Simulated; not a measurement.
# Simulated STM of Rh(221), part 3 of 3

Aim: Tersoff-Hamann images and vacuum spectra of Rh(221).

Plane-wave DFT, PBE-D3(BJ), built-in PAW (the session's first sound run).

So far, work function, upper face (eV): step 2 (relaxation, PBE D3(BJ)) 4.87; step 3 (images and spectra, PBE D3(BJ)) 4.87; step 4 (another functional: hamiltonian.xc = "r2scan") 4.86.

## 5. Another functional: hamiltonian.xc = "rpbe"

This step: plane-wave DFT, RPBE, built-in PAW; Tersoff-Hamann images, but for the change named below.

The geometry is kept and the functional is RPBE; other changes against the main runs: but for the change named below files and no dispersion term, which doesn't act on the electrons.

input.yaml

```yaml
crystal:
  lattice:
    - [2.68700577, 0.0, 0.0]
    - [0.0, 8.06101731, 0.0]
    - [0.0, 0.0, 25.8666666667]
  atoms:
    - { symbol: Rh, position: [0.5, 0.83333333, 0.3286082474] }
    - { symbol: Rh, position: [0.0, 0.11111111, 0.3530927835] }
    - { symbol: Rh, position: [0.5, 0.38888889, 0.3775773196] }
    - { symbol: Rh, position: [0.0, 0.66666667, 0.4020618557] }
    - { symbol: Rh, position: [0.5, 0.94444444, 0.4265463918] }
    - { symbol: Rh, position: [0.0, 0.2241821258, 0.4500689667] }
    - { symbol: Rh, position: [0.5, 0.5009485992, 0.4752322081] }
    - { symbol: Rh, position: [0.0, 0.7781941823, 0.4994871413] }
    - { symbol: Rh, position: [0.5, 0.0548605485, 0.5230841592] }
    - { symbol: Rh, position: [0.0, 0.3308186838, 0.5474537416] }
    - { symbol: Rh, position: [0.5, 0.6103129271, 0.5717408085] }
    - { symbol: Rh, position: [0.0, 0.891930228, 0.5980527216] }
    - { symbol: Rh, position: [0.5, 0.1682501539, 0.6207403104] }
    - { symbol: Rh, position: [0.0, 0.4429392105, 0.6442097432] }
    - { symbol: Rh, position: [0.5, 0.7165714739, 0.666242477] }
kpoints:
  mp_grid: { grid: [22, 8, 1] }
hamiltonian:
  xc: rpbe
scf:
  occupations: { method: fermi_dirac, width: 0.05 }
  convergence: { dr2_threshold: 1.0e-09 }
  n_extra_bands: 30
efield:
  axis: 3
  dipole_correction: true
  ramp_position: 0.97
  ramp_width: 0.06
output:
  band_densities: [{ e_range: [-1.0, 0] }, { e_range: [0, 1.0] }]
  write_potential: true
  write_density: true
  volumetric_format: npy
```

On the command line:

```bash
$ dft run input.yaml --threads 4 --pin off --max-ram 12288MiB --backend cpu --events-out ev --progress --plain --runs-dir out
```

Numbers of over 12 decimals in the logs are rounded to 6 here.

Output:

```text
[...]
Crystal: 15 atoms, lattice volume = 560.272 Å³
Basis set: ecut = 420 eV, 11025 PW (Γ)
Bands: 158, of which v1, the nominal top of the filled ones, is band 128 counted from 1 (127 counted from 0)
Symmetry: 2 space group operations
[...]
k-points: 60 of 176 (time reversal used)
[...]
SCF iter   1: F=—  HF=-96149.938111 eV  |F-HF|=—  |Δ(HF+E_count)|=         —  Δρ=7.03e-3  dr2=7.10e-1  ethr=1.77e-3  p=-0.004 e·Å  D=-1.26e-3 V/Å  ΔV_dip=0.03 eV  dr2_dipole=2.64e-2  V_vac-E_F(+/−)=4.66/4.63 eV  ⟨swp⟩=8.1  Hψ=42535  notcnv=0  defer=452
[...]
SCF iter  11: F=-96149.919480 eV  HF=-96149.919480 eV  |F-HF|=3.77e-9  |Δ(HF+E_count)|=   3.43e-9  Δρ=3.35e-7  dr2=8.57e-10  ethr=1.00e-12  p=-0.000 e·Å  D=-5.15e-5 V/Å  ΔV_dip=0.00 eV  dr2_dipole=7.28e-12  V_vac-E_F(+/−)=4.70/4.70 eV  ⟨swp⟩=15.3  Hψ=42260  notcnv=0
SCF 1 converged in 11 iterations: F = -96149.919480 eV  dr2 = 8.57e-10
[...]
SCF converged after 11 iterations
Free energy (F): -96149.919480 eV
[...]
Internal energy: -96149.717132 eV  (E = F + TS)
E sigma→0 (E₀):  -96149.818306 eV
Entropy (-TS):   -0.202348 eV (-13.490 meV/atom)
Fermi energy:    5.302888 eV
Dipole field:    D = -0.000054 V/Å  (p = -0.000166 e·Å, saw-weighted, corrected)
Work function:   Φ+ = 4.6983 eV   Φ− = 4.6969 eV
[...]
--- Band table (eV; the first three rows and the last of 60) ---
  k-point 0: bands = [... 124 lower, 4.7604, 4.7714, 4.9449, 5.0591, 5.1184, 5.1589, 5.2355, 5.2704, ... 26 higher]
  k-point 1: bands = [... 124 lower, 4.7609, 4.8370, 4.9369, 5.0453, 5.1245, 5.1915, 5.2453, 5.3809, ... 26 higher]
  k-point 2: bands = [... 124 lower, 4.9072, 4.9456, 4.9806, 5.1912, 5.2545, 5.2828, 5.3877, 5.4455, ... 26 higher]
  k-point 59: bands = [... 124 lower, 5.8082, 5.8084, 5.8544, 5.8706, 6.0221, 6.0466, 6.0694, 6.0851, ... 26 higher]
--- Band densities, each state counted as filled ---
  window                                       electrons  max residual (eV)  cut levels
  e_range: [-1, 0]                             23.170455             2.8e-6           0
  e_range: [0, 1]                              23.602273             4.8e-4           0
```

It took 6.2 min on 4 threads of Arm Neoverse V1, shared host; peak memory 5.6 GiB; 24 min of CPU time.

Numbers from this step:

```yaml
energy_at_zero_smearing: -96149.8183 eV
work_function_upper_face: 4.698 eV
dipole_along_the_normal: -1.66e-4 e·Å
decay_constant_at_minus_1_v: 1.220 Å⁻¹
decay_constant_at_plus_1_v: 1.082 Å⁻¹
```

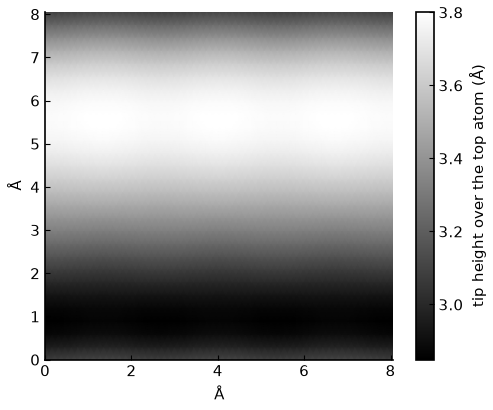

Tip height over the top atom over a1 and a2. Constant current at the density 5.797e-05 e/Å^3, sample bias -1 V. The cell is repeated, with its origin at the lower left corner.

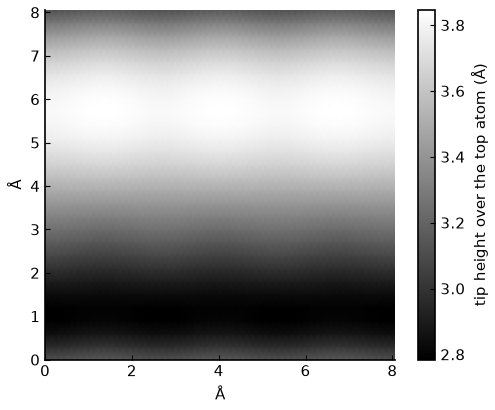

Tip height over the top atom over a1 and a2. Constant current at the density 1.046e-04 e/Å^3, sample bias +1 V. The cell is repeated, with its origin at the lower left corner.

The work function comes to 4.70 eV, -0.17 eV from the first level.

## 6. The same run with other settings

This step: plane-wave DFT, PBE-D3(BJ), built-in PAW; Tersoff-Hamann images.

A run with a changed input: it repeats the earlier run that gave the images with kpoints.mp_grid.grid from [22, 8, 1] to [6, 2, 1]; its output block differs too.

input.yaml: that of step 5 with these lines changed.

```diff
@@ -22,5 +22,6 @@
 kpoints:
-  mp_grid: { grid: [22, 8, 1] }
+  mp_grid: { grid: [6, 2, 1] }
 hamiltonian:
-  xc: rpbe
+  xc: pbe
+  dispersion: d3bj
 scf:
```

Output:

```text
[...]
Crystal: 15 atoms, lattice volume = 560.272 Å³
Basis set: ecut = 420 eV, 11025 PW (Γ)
Bands: 158, of which v1, the nominal top of the filled ones, is band 128 counted from 1 (127 counted from 0)
Symmetry: 2 space group operations
[...]
k-points: 8 of 12
[...]
SCF iter   1: F=—  HF=-96044.380086 eV  |F-HF|=—  |Δ(HF+E_count)|=         —  Δρ=7.09e-3  dr2=5.58e-1  ethr=1.77e-3  p=-0.004 e·Å  D=-1.26e-3 V/Å  ΔV_dip=0.03 eV  dr2_dipole=3.63e-2  V_vac-E_F(+/−)=4.74/4.71 eV  ⟨swp⟩=8.1  Hψ=5542  notcnv=0  defer=51
[...]
SCF iter  11: F=-96044.373578 eV  HF=-96044.373578 eV  |F-HF|=1.89e-10  |Δ(HF+E_count)|=   4.16e-9  Δρ=2.15e-7  dr2=4.84e-10  ethr=1.00e-12  p=0.000 e·Å  D=4.30e-5 V/Å  ΔV_dip=-0.00 eV  dr2_dipole=2.10e-11  V_vac-E_F(+/−)=4.90/4.91 eV  ⟨swp⟩=15.4  Hψ=4431  notcnv=0
SCF 1 converged in 11 iterations: F = -96044.373578 eV  dr2 = 4.84e-10
[...]
SCF converged after 11 iterations
Free energy (F): -96044.373578 eV
[...]
Internal energy: -96044.162946 eV  (E = F + TS)
E sigma→0 (E₀):  -96044.268262 eV
Entropy (-TS):   -0.210632 eV (-14.042 meV/atom)
Fermi energy:    5.129639 eV
Dipole field:    D = 0.000039 V/Å  (p = 0.000122 e·Å, saw-weighted, corrected)
Work function:   Φ+ = 4.9043 eV   Φ− = 4.9053 eV
[...]
--- Band table (eV; the first three rows and the last of 8) ---
  k-point 0: bands = [... 124 lower, 4.6183, 4.6227, 4.8061, 4.9389, 4.9880, 5.0042, 5.0996, 5.1248, ... 26 higher]
  k-point 1: bands = [... 124 lower, 4.7783, 4.8907, 4.9467, 4.9752, 5.0410, 5.1995, 5.2336, 5.3092, ... 26 higher]
  k-point 2: bands = [... 124 lower, 4.5950, 4.6351, 4.8815, 4.9079, 4.9809, 5.1058, 5.1492, 5.2913, ... 26 higher]
  k-point 7: bands = [... 124 lower, 5.6628, 5.6646, 5.7286, 5.7357, 5.8810, 5.9066, 5.9385, 5.9509, ... 26 higher]
--- Band densities, each state counted as filled ---
  window                                       electrons  max residual (eV)  cut levels
  e_range: [-1, 0]                             24.833333             2.8e-6           0
  e_range: [0, 1]                              23.000000             2.8e-4           0
```

Elapsed: 43 s, on 4 threads; peak memory 2 GiB.

```tsv
quantity	this run	earlier run	difference
work function, upper face (eV)	4.904	4.873	0.031
dipole along the normal (e·Å)	1.22e-4	-9.32e-5	2.1e-4
decay constant at -1 V (Å⁻¹)	1.245	1.247	-0.0026
corrugation at -1 V, setpoint from 3.5 Å (Å)	0.9072	0.9559	-0.049
decay constant at +1 V (Å⁻¹)	1.106	1.114	-0.0074
corrugation at +1 V, setpoint from 3.5 Å (Å)	1.097	1.068	0.030
```

What moves beyond 0.01 in its unit (for the dipole 0.5 % and 5e-5 e·Å, for corrugations under 0.1 Å a tenth of their size): corrugation at -1 V, setpoint from 3.5 Å (-0.0487 Å), dipole along the normal (+0.000215 e·Å), work function, upper face (+0.0311 eV) and corrugation at +1 V, setpoint from 3.5 Å (+0.0296 Å).

The change shows in the results, which are not taken further.

## 7. The same run with other settings

This step: plane-wave DFT, PBE-D3(BJ), built-in PAW; Tersoff-Hamann images, but for the change named below.

An input spoilt on purpose, to show how the run answers: it repeats the earlier run that gave the images with hamiltonian.xc from pbe to lda+u, and scf.max_iter set to 75; its output block differs too.

input.yaml: that of step 6 with these lines changed.

```diff
@@ -22,5 +22,5 @@
 kpoints:
-  mp_grid: { grid: [6, 2, 1] }
+  mp_grid: { grid: [22, 8, 1] }
 hamiltonian:
-  xc: pbe
+  xc: lda+u
   dispersion: d3bj
@@ -30,2 +30,3 @@
   n_extra_bands: 30
+  max_iter: 75
 efield:
```

Output:

```text
Error: YAML parse error: error: line 25 column 7: hamiltonian.xc: unknown variant `lda+u`, expected one of `lda`, `lda-pw`, `pw92`, `pbe`, `pbesol`, `rpbe`, `revpbe`, `blyp`, `pbe0`, `revpbe0`, `b3lyp`, `b3lyp5`, `hse06`, `wpbeh`, `hiss`, `lc_wpbe`, `cam_b3lyp`, `hf`, `r2scan`, `r2scanh`, `r2scan0`, `r2scan50`
  --> <input>:25:7
   |
23 |   mp_grid: { grid: [22, 8, 1] }
24 | hamiltonian:
25 |   xc: lda+u
   |       ^ hamiltonian.xc: unknown variant `lda+u`, expected one of `lda`, `lda-pw`, `pw92`, `pbe`, `pbesol`, `rpbe`, `revpbe`, `blyp`, `pbe0`, `revpbe0`, `b3lyp`, `b3lyp5`, `hse06`, `wpbeh`, `hiss`, `lc_wpbe`, `cam_b3lyp`, `hf`, `r2scan`, `r2scanh`, `r2scan0`, `r2scan50`
26 |   dispersion: d3bj
27 | scf:
   |
```

Wall time 0.02 s (4 threads); peak memory 0.016 GiB.

The program refused the input before any cycle.

The program's message: “Error: YAML parse error: error: line 25 column 7: hamiltonian.xc: unknown variant `lda+u`, expected one of `lda`, `lda-pw`, `pw92`, `pbe`, `pbesol`, `rpbe`, `revpbe`, `blyp`, `pbe0`, `revpbe0`, `b3lyp …”

The fault put into the input: an unknown functional.

## 8. Results

```yaml
work_function: 4.87 eV
filled_states_sample_bias_minus_0p3_v_setpoint_the_mean_density_at_3p5_a: corrugation 1.0 Å, highest over Rh
filled_states_sample_bias_minus_1_v_setpoint_the_mean_density_at_3p5_a: corrugation 0.96 Å, highest over Rh
filled_states_sample_bias_minus_2_v_setpoint_the_mean_density_at_3p5_a: corrugation 0.89 Å, highest over Rh
empty_states_sample_bias_plus_0p3_v_setpoint_the_mean_density_at_3p5_a: corrugation 1.2 Å, highest over Rh
empty_states_sample_bias_plus_1_v_setpoint_the_mean_density_at_3p5_a: corrugation 1.1 Å, highest over Rh
empty_states_sample_bias_plus_2_v_setpoint_the_mean_density_at_3p5_a: corrugation 1.1 Å, highest over Rh
```

What this shows: The bright spots lie over Rh in the filled states and over Rh in the empty states, with corrugations from 0.89 to 1.2 Å. Between 3 and 5 Å the density falls as exp(−2κz) with κ from 1.01 to 1.28 Å⁻¹, so the current drops by a factor of 7.6 to 13 per ångström. On this stepped face the corrugation is mostly the profile of the step. The Tersoff-Hamann model takes an s-wave tip and leaves out forces between tip and sample. The in-plane cell was held at the value typed in, not relaxed. Spin-orbit coupling is left out, which matters for the bands of elements this heavy.

[Logs are printed without paths, hosts, clocks, repeated set-up lines and the standing remarks that a program may print on its own settings, such as how far it seeks lower states.]

[Hosts, paths, dates, database ids (printed as entryN), source tags and the programs' standing remarks are cut or masked in the printed files.]
